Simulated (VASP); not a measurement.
## How biaxial strain in the (001) plane changes BN (F-43m)

Strain engineering needs slopes: what does biaxial strain in the (001) plane do to the lattice and the band edges of BN?

Main program and level: VASP 6.6.1; LDA; plane waves and PAW (B, N), in the first sound run; inputs show where later runs differ.

### 1. The starting structure

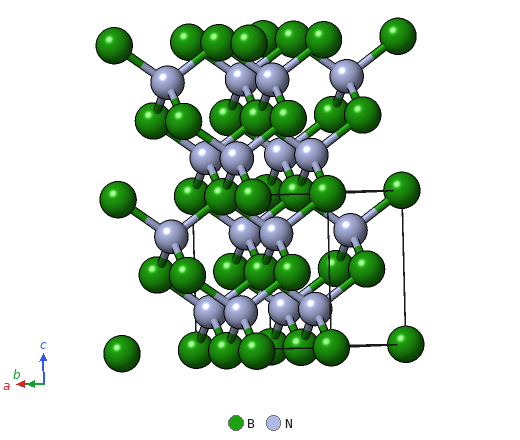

The starting structure, seen from a free direction (boron green, nitrogen light blue). 1×2×2 cells are drawn. This picture shows the conventional cell, with its axes. Bonds to atoms that aren't drawn are left out. Some periodic images of atoms are drawn too.

As a file:

```cif
data_structure
_symmetry_space_group_name_H-M 'P 1'
_symmetry_Int_Tables_number 1
_cell_length_a 2.5569
_cell_length_b 2.5569
_cell_length_c 2.5569
_cell_angle_alpha 60.000
_cell_angle_beta 60.000
_cell_angle_gamma 60.000
_cell_volume 11.82
loop_
_atom_site_label
_atom_site_type_symbol
_atom_site_fract_x
_atom_site_fract_y
_atom_site_fract_z
_atom_site_occupancy
B1 B 0.00000 0.00000 0.00000 1
N2 N 0.25000 0.25000 0.25000 1
```

### 2. Relax the crystal, LDA

The series starts from the cell that this level prefers, so that zero strain is near zero stress.

This step took 2 runs in a row; the last is shown.

Level: LDA; plane waves and PAW (B, N).

Input file INCAR:

```
SYSTEM = BN
PREC = Accurate
ENCUT = 600
EDIFF = 1E-07
NELM = 120
ISMEAR = 0
SIGMA = 0.02
LREAL = .FALSE.
ALGO = Normal
GGA = CA
NBANDS = 10
LASPH = .TRUE.
LORBIT = 11
LWAVE = .FALSE.
LCHARG = .FALSE.
KPAR = 8
IBRION = 2
NSW = 40
ISIF = 3
EDIFFG = -0.005
POTIM = 0.4
```

Input file POSCAR:

```
BN
1.0
    0.0000000000      1.7913124886      1.7913124886
    1.7913124886      0.0000000000      1.7913124886
    1.7913124886      1.7913124886      0.0000000000
B N
1 1
Direct
    0.0000000000      0.0000000000      0.0000000000
    0.2500000000      0.2500000000      0.2500000000
```

Input file KPOINTS:

```
Automatic mesh
0
Gamma
14 14 14
0 0 0
```

The projector-augmented-wave data sets are B and N (LDA family, release 64).

Started as:

```
$ mpirun -np 8 vasp_std
```

The log of the run:

```text
[banner, memory and clock lines left out]
running    8 mpi-ranks, on    1 nodes
[...]
|                                                                             |
|           W    W    AA    RRRRR   N    N  II  N    N   GGGG   !!!           |
|           W    W   A  A   R    R  NN   N  II  NN   N  G    G  !!!           |
|           W    W  A    A  R    R  N N  N  II  N N  N  G       !!!           |
|           W WW W  AAAAAA  RRRRR   N  N N  II  N  N N  G  GGG   !            |
|           WW  WW  A    A  R   R   N   NN  II  N   NN  G    G                |
|           W    W  A    A  R    R  N    N  II  N    N   GGGG   !!!           |
|                                                                             |
|     For optimal performance we recommend to set                             |
|       NCORE = 2 up to number-of-cores-per-socket                            |
|     NCORE specifies how many cores store one orbital (NPAR=cpu/NCORE).      |
|     This setting can greatly improve the performance of VASP for DFT.       |
[...]
|     Unfortunately you need to use the default for GW and RPA                |
|     calculations (for HF NCORE is supported but not extensively tested      |
|     yet).                                                                   |
|                                                                             |

 LDA part: xc-table for (Slater(with rela. corr.)+CA(PZ))
 , standard interpolation
 POSCAR, INCAR and KPOINTS ok, starting setup
[...]
entering main loop
       N       E                     dE             d eps       ncg     rms          rms(c)
DAV:   1     0.109638735813E+02    0.10964E+02   -0.55379E+03  2114   0.887E+02
DAV:   2    -0.201365324263E+02   -0.31100E+02   -0.30342E+02  2490   0.172E+02
DAV:   3    -0.205964892827E+02   -0.45996E+00   -0.45904E+00  2446   0.185E+01
DAV:   4    -0.205971144821E+02   -0.62520E-03   -0.62518E-03  2254   0.767E-01
[...]
DAV:  10    -0.194164105011E+02    0.15730E-04   -0.44267E-05  2334   0.673E-02    0.138E-02
DAV:  11    -0.194164109778E+02   -0.47672E-06   -0.17733E-06  2318   0.968E-03    0.613E-03
DAV:  12    -0.194164109081E+02    0.69725E-07   -0.50014E-07  2238   0.445E-03
   1 F= -.19416411E+02 E0= -.19416411E+02  d E =-.194164E+02
[...]
reached required accuracy - stopping structural energy minimisation
```

Elapsed: 3.2 s, on 8 MPI ranks of Intel Xeon Platinum 8259CL at 2.50GHz (Skylake/Cascade Lake), shared host; peak memory 0.91 GiB.

The logs omit lines about the potential files and the build; timing stands in the text.

OUTCAR, selected parts (step 2):

```text
  Total        0.0020121      0.0020121      0.0020121     -0.0000000      0.0000000      0.0000000
  in kB        0.2804313      0.2804313      0.2804313     -0.0000000      0.0000000      0.0000000
  external PRESSURE =       0.2804313 kB  Pullay stress =       0.0000000 kB

 POSITION                                       TOTAL-FORCE (eV/Angst)
 -----------------------------------------------------------------------------------
      0.00000      0.00000      0.00000        -0.000000     -0.000000     -0.000000
      0.89566      0.89566      0.89566         0.000000      0.000000      0.000000
 -----------------------------------------------------------------------------------
    total drift:                               -0.000000     -0.000000     -0.000000

  FREE ENERGIE OF THE ION-ELECTRON SYSTEM (eV)
  ---------------------------------------------------
  free  energy   TOTEN  =       -19.4164109081 eV

  energy  without entropy=      -19.4164109081  energy(sigma->0) =      -19.41641091

 reached required accuracy - stopping structural energy minimisation

[... 3 further parts left out ...]
[key lines of the parts left out:]
E-fermi :   7.8891
```

Read from the output:

| Property | Result |
| --- | --- |
| energy(sigma→0) of the program | -19.4164 eV |
| stress, compression positive | xx, yy, zz 0.03, 0.03, 0.03 GPa |
| volume | 11.496 Å³ |
| ionic steps | 1 |

### 3. Strain along the normal, LDA

One member in full: the plane is strained by -0.5 %, and the strain along the normal is moved by secant steps until the normal stress is under 0.012 GPa or five steps are spent; the atoms relax at each step.

This step took 3 runs, each at a new trial strain with the atoms of the one before; the last is shown.

Level: LDA; plane waves and PAW (B, N); cell typed or built by script.

Edit INCAR of step 2 so:

```diff
@@ -15,7 +15,7 @@
 LCHARG = .FALSE.
-KPAR = 8
-IBRION = 2
-NSW = 40
-ISIF = 3
-EDIFFG = -0.005
-POTIM = 0.4
+KPAR = 2
+IBRION = 1
+NSW = 25
+ISIF = 2
+EDIFFG = -0.004
+POTIM = 0.3
```

Input file POSCAR:

```
BN
1.0
    0.0000000000      1.7823559260      1.7955522920
    1.7823559260      0.0000000000      1.7955522920
    1.7823559260      1.7823559260      0.0000000000
B N
1 1
Direct
    0.0000000000      0.0000000000      0.0000000000
    0.2500000000      0.2500000000      0.2500000000
```

KPOINTS is that of step 2.

Started as:

```
$ mpirun -np 2 vasp_std
```

The log of the run:

```text
[banner, memory and clock lines left out]
running    2 mpi-ranks, on    1 nodes
[...]
LDA part: xc-table for (Slater(with rela. corr.)+CA(PZ))
 , standard interpolation
 POSCAR, INCAR and KPOINTS ok, starting setup
[...]
entering main loop
       N       E                     dE             d eps       ncg     rms          rms(c)
DAV:   1     0.109019051479E+02    0.10902E+02   -0.55818E+03  5024   0.889E+02
DAV:   2    -0.201196195511E+02   -0.31022E+02   -0.30011E+02  5882   0.169E+02
DAV:   3    -0.206093811560E+02   -0.48976E+00   -0.48883E+00  5702   0.186E+01
DAV:   4    -0.206100156130E+02   -0.63446E-03   -0.63444E-03  5288   0.782E-01
[...]
DAV:  10    -0.194144724271E+02    0.15606E-04   -0.43478E-05  5480   0.669E-02    0.138E-02
DAV:  11    -0.194144728930E+02   -0.46597E-06   -0.17442E-06  5386   0.962E-03    0.610E-03
DAV:  12    -0.194144728224E+02    0.70666E-07   -0.48926E-07  5184   0.442E-03
   1 F= -.19414473E+02 E0= -.19414473E+02  d E =-.194145E+02
 BRION: g(F)=  0.328E-47 g(S)=  0.000E+00
 reached required accuracy - stopping structural energy minimisation
```

Elapsed: 11 s, on 2 MPI ranks; peak memory 0.26 GiB; 21 s of CPU time.

From OUTCAR (step 3):

```text
  Total        0.3373632      0.3373632     -0.0000150      0.0000000      0.0000000      0.0000000
  in kB       47.3795917     47.3795917     -0.0021121      0.0000000      0.0000000      0.0000000
  external PRESSURE =      31.5856905 kB  Pullay stress =       0.0000000 kB

 POSITION                                       TOTAL-FORCE (eV/Angst)
 -----------------------------------------------------------------------------------
      0.00000      0.00000      0.00000        -0.000000     -0.000000     -0.000000
      0.89118      0.89118      0.89778         0.000000      0.000000      0.000000
 -----------------------------------------------------------------------------------
    total drift:                                0.000000      0.000000     -0.000001

  FREE ENERGIE OF THE ION-ELECTRON SYSTEM (eV)
  ---------------------------------------------------
  free  energy   TOTEN  =       -19.4144728224 eV

  energy  without entropy=      -19.4144728224  energy(sigma->0) =      -19.41447282

[... 1 part as in an earlier step ...]

[... 3 further parts left out ...]
[key lines of the parts left out:]
E-fermi :   8.0680
```

This run gave:

```
energy(sigma→0) of the program : -19.4145 eV
stress, compression positive   : xx, yy, zz 4.74, 4.74, 0.00 GPa
ionic steps                    : 1
```

### 4. Band edges, TB-mBJ

Short lines in KPOINTS_OPT sample the zone centre along and across the axis, for masses, and the other valleys.

Level: TB-mBJ; plane waves and PAW (B, N); cell typed or built by script.

Input file INCAR:

```
SYSTEM = BN
PREC = Accurate
ENCUT = 600
EDIFF = 1E-06
NELM = 150
ISMEAR = 0
SIGMA = 0.02
LREAL = .FALSE.
ALGO = Normal
METAGGA = MBJ
LASPH = .TRUE.
NBANDS = 9
LWAVE = .FALSE.
LCHARG = .FALSE.
KPAR = 2
```

POSCAR is that of step 3.

Input file KPOINTS:

```
Automatic mesh
0
Gamma
11 11 11
0 0 0
```

Input file KPOINTS_OPT:

```
Line mode
6
Line-mode
Reciprocal
  0.00000000   0.00000000   0.00000000
  0.01428855   0.01428855   0.00000000

  0.00000000   0.00000000   0.00000000
 -0.00000000  -0.01418354  -0.01418354

  0.31000000   0.31000000   0.00000000
  0.50000000   0.50000000   0.00000000

  0.00000000   0.31000000   0.31000000
  0.00000000   0.50000000   0.50000000

  0.45000000   0.45000000   0.45000000
  0.50000000   0.50000000   0.50000000

  0.45000000   0.00000000   0.00000000
  0.50000000   0.00000000   0.00000000

  0.42500000   0.42500000   0.00000000
  0.42500000   0.43918354   0.01418354

  0.50000000   0.50000000   0.50000000
  0.48997072   0.51002928   0.50000000
```

Started as:

```
$ mpirun -np 2 vasp_std
```

The log of the run:

```text
[banner, memory and clock lines left out]
running    2 mpi-ranks, on    1 nodes
[...]
|                                                                             |
|               ----> ADVICE to this user running VASP <----                  |
|                                                                             |
|     You enforced a specific xc type in the INCAR file but a different       |
|     [... a line on the potential file left out ...]
|     I HOPE YOU KNOW WHAT YOU ARE DOING!                                     |
|                                                                             |

 LDA part: xc-table for (None), standard interpolation
 POSCAR, INCAR and KPOINTS ok, starting setup
[...]
entering main loop
       N       E                     dE             d eps       ncg     rms          rms(c)
DAV:   1     0.978668471901E+01    0.97867E+01   -0.57710E+03  2308   0.100E+03
DAV:   2    -0.209445983308E+02   -0.30731E+02   -0.30142E+02  2925   0.173E+02
DAV:   3    -0.213388757572E+02   -0.39428E+00   -0.39356E+00  2584   0.184E+01
DAV:   4    -0.213393971251E+02   -0.52137E-03   -0.52136E-03  2478   0.742E-01
[...]
DAV:  33    -0.187249237675E+02    0.13316E-04   -0.86822E-10  1146   0.255E-04    0.484E-05
DAV:  34    -0.187249343735E+02   -0.10606E-04   -0.97724E-11  1146   0.101E-04    0.298E-05
DAV:  35    -0.187249335437E+02    0.82981E-06   -0.21135E-11  1146   0.421E-05
   1 F= -.18724934E+02 E0= -.18724934E+02  d E =-.349374E-48
 Start KPOINTS_OPT (optional k-point list driver)
k-point batch [1-48\48]
       N       E                     dE             ncg
DAV:   1     0.276454112709E+04   -0.13518E+05      864
DAV:   2     0.101833408062E+04   -0.17462E+04     1143
DAV:   3     0.100263172010E+04   -0.15702E+02      987
DAV:   4     0.100261616255E+04   -0.15558E-01     1018
DAV:   5     0.100261614880E+04   -0.13750E-04      982
DAV:   6     0.100261614878E+04   -0.15699E-07      899
```

Elapsed: 23 s, on 2 MPI ranks; peak memory 0.28 GiB.

OUTCAR, selected parts (step 4):

```text
  LATTYP: Found a body centered tetragonal cell.
 ALAT       =     2.5206319235
 C/A-ratio  =     1.4246842431

 Subroutine GETGRP returns: Found  8 space group operations
 (whereof  8 operations were pure point group operations)

The static configuration has the point symmetry D_2d.

 Found    126 irreducible k-points:

   k-points           NKPTS =    126   k-points in BZ     NKDIM =    126   number of bands    NBANDS=      9

   dimension x,y,z NGX =    20 NGY =   20 NGZ =   20
   dimension x,y,z NGXF=    40 NGYF=   40 NGZF=   40

   ENCUT  =  600.0 eV  44.10 Ry    6.64 a.u.   5.05  5.05  5.03*2*pi/ulx,y,z

   NELECT =       8.0000    total number of electrons

 E-fermi :   8.1468

 k-point     1 :       0.0000    0.0000    0.0000
  band No.  band energies     occupation
      1     -13.1040      2.00000
      2       7.8666      2.00000
      3       7.9462      2.00000
      4       7.9462      2.00000
      5      18.3472      0.00000
      6      18.3472      0.00000
      7      18.3883      0.00000
      8      19.9465      0.00000
      9      35.0225      0.00000

 k-point     2 :       0.0909   -0.0000    0.0000
  band No.  band energies     occupation
      1     -12.9017      2.00000
      2       6.8659      2.00000
      3       7.6895      2.00000
      4       7.7482      2.00000
      5      18.5571      0.00000
      6      18.6864      0.00000
      7      18.7196      0.00000
      8      20.6539      0.00000
      9      33.9301      0.00000

  Total       -4.9194479     -4.9194479     -5.3310190      0.0000000      0.0000000     -0.0000000
  in kB     -690.8917732   -690.8917732   -748.6932080      0.0000000      0.0000000     -0.0000000
  external PRESSURE =    -710.1589182 kB  Pullay stress =       0.0000000 kB

 POSITION                                       TOTAL-FORCE (eV/Angst)
 -----------------------------------------------------------------------------------
      0.00000      0.00000      0.00000        -0.000000     -0.000000     -0.000000
      0.89118      0.89118      0.89778         0.000000      0.000000      0.000000
 -----------------------------------------------------------------------------------
    total drift:                               -0.000001     -0.000001     -0.000001

  FREE ENERGIE OF THE ION-ELECTRON SYSTEM (eV)
  ---------------------------------------------------
  free  energy   TOTEN  =       -18.7249335437 eV

  energy  without entropy=      -18.7249335437  energy(sigma->0) =      -18.72493354

[... 1 part as in an earlier step ...]

[... 7 further parts left out ...]
```

### 5. Band edges, r2SCAN

Short lines in KPOINTS_OPT sample the zone centre along and across the axis, for masses, and the other valleys.

Level: r2SCAN; plane waves and PAW (B, N); cell typed or built by script.

Edit INCAR of step 4 so:

```diff
@@ -4,3 +4,3 @@
 EDIFF = 1E-06
-NELM = 150
+NELM = 100
 ISMEAR = 0
@@ -9,3 +9,3 @@
 ALGO = Normal
-METAGGA = MBJ
+METAGGA = R2SCAN
 LASPH = .TRUE.
```

POSCAR is that of step 4.

KPOINTS is that of step 4.

KPOINTS_OPT is that of step 4.

Started as:

```
$ mpirun -np 2 vasp_std
```

The log of the run:

```text
[banner, memory and clock lines left out]
running    2 mpi-ranks, on    1 nodes
[...]
[... a notice as in an earlier step ...]

 LDA part: xc-table for (None), standard interpolation
 POSCAR, INCAR and KPOINTS ok, starting setup
[...]
entering main loop
       N       E                     dE             d eps       ncg     rms          rms(c)
DAV:   1    -0.883975295102E+01   -0.88398E+01   -0.58198E+03  2308   0.101E+03
DAV:   2    -0.401430197116E+02   -0.31303E+02   -0.30536E+02  2898   0.178E+02
DAV:   3    -0.405443045693E+02   -0.40128E+00   -0.40051E+00  2639   0.189E+01
DAV:   4    -0.405448334081E+02   -0.52884E-03   -0.52883E-03  2510   0.760E-01
[...]
DAV:  10    -0.372462644435E+02   -0.92041E-04   -0.23728E-04  2330   0.158E-01    0.320E-02
DAV:  11    -0.372462634247E+02    0.10188E-05   -0.45944E-05  2356   0.556E-02    0.736E-03
DAV:  12    -0.372462641132E+02   -0.68848E-06   -0.14763E-06  1214   0.121E-02
   1 F= -.37246264E+02 E0= -.37246264E+02  d E =-.382565E-62
 Start KPOINTS_OPT (optional k-point list driver)
k-point batch [1-48\48]
       N       E                     dE             ncg
DAV:   1     0.261568044577E+04   -0.13667E+05      872
DAV:   2     0.891595521330E+03   -0.17241E+04     1137
DAV:   3     0.874631856597E+03   -0.16964E+02      996
DAV:   4     0.874616001687E+03   -0.15855E-01      953
DAV:   5     0.874615989062E+03   -0.12625E-04      951
DAV:   6     0.874615989048E+03   -0.13362E-07      900
```

It took 27 s on 2 MPI ranks; peak memory 0.26 GiB; 51 s of CPU time.

OUTCAR, selected parts (step 5):

```text
  Total        1.0359147      1.0359147      0.6821292      0.0000000      0.0000000      0.0000000
  in kB      145.4848129    145.4848129     95.7988561      0.0000000      0.0000000      0.0000000
  external PRESSURE =     128.9228273 kB  Pullay stress =       0.0000000 kB

 POSITION                                       TOTAL-FORCE (eV/Angst)
 -----------------------------------------------------------------------------------
      0.00000      0.00000      0.00000         0.000000      0.000000      0.000000
      0.89118      0.89118      0.89778        -0.000000     -0.000000     -0.000000
 -----------------------------------------------------------------------------------
    total drift:                                0.000000      0.000000     -0.000001

  FREE ENERGIE OF THE ION-ELECTRON SYSTEM (eV)
  ---------------------------------------------------
  free  energy   TOTEN  =       -37.2462641132 eV

  energy  without entropy=      -37.2462641132  energy(sigma->0) =      -37.24626411

[... 2 parts as in an earlier step ...]

[... 1 further part left out ...]
[key lines of the parts left out:]
E-fermi :   8.1624
```

Read from the output:

```
energy(sigma→0) of the program : -37.2463 eV
stress, compression positive   : xx, yy, zz 14.55, 14.55, 9.58 GPa
```

The run ends at a pressure of 12.89 GPa.

(Part 1 of 2 ends here.)

[Lines on the potential files, build, host, timing and source positions are cut from VASP's logs without a mark.]

[Logs are printed without paths, hosts, clocks, repeated set-up lines and the standing remarks that a program may print on its own settings, such as how far it seeks lower states.]

[Hosts, paths, dates, database ids (printed as entryN), source tags and the programs' standing remarks are cut or masked in the printed files.]

[In band tables of VASP the shares of atoms and orbitals are scaled to a sum of 1 inside the atoms' spheres.]
